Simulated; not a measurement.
# Ni/hBN/Co, plane by plane

A film of hBN between Ni and Co, with empty space beyond the electrodes. The atoms were relaxed with PBE with D3(BJ) dispersion.

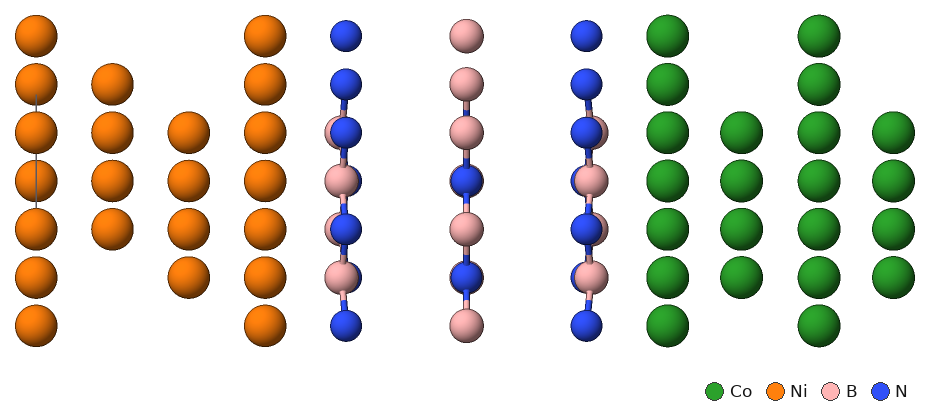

Left to right the picture shows four planes of Ni, three planes that hold B and N, and four planes of Co. From its first to its last plane the hBN film measures 6.37 Å. On both sides the electrode's nearest plane stands 2.04 Å away. To share one net in the plane, the materials are stretched (+) or compressed (−) along the interface: Ni by +0.8 % and Co by +0.8 %.

| plane | atoms | distance to the next (Å) |
| --- | --- | --- |
| 1 | 1 Ni | 1.98 |
| 2 | 1 Ni | 1.98 |
| 3 | 1 Ni | 1.99 |
| 4 | 1 Ni | 2.04 |
| 5 | 1 B and 1 N | 3.19 |
| 6 | 1 N and 1 B | 3.18 |
| 7 | 1 B and 1 N | 2.05 |
| 8 | 1 Co | 1.92 |
| 9 | 1 Co | 2.01 |
| 10 | 1 Co | 1.94 |
| 11 | 1 Co |  |

Run time: 8.7 min on 4 threads of Arm Neoverse V1, shared host (relaxation of atoms, PBE+D3(BJ), spin-polarised, Co4Ni4B3N3, 14 atoms, k-mesh 12×12×1, cutoff 420 eV).
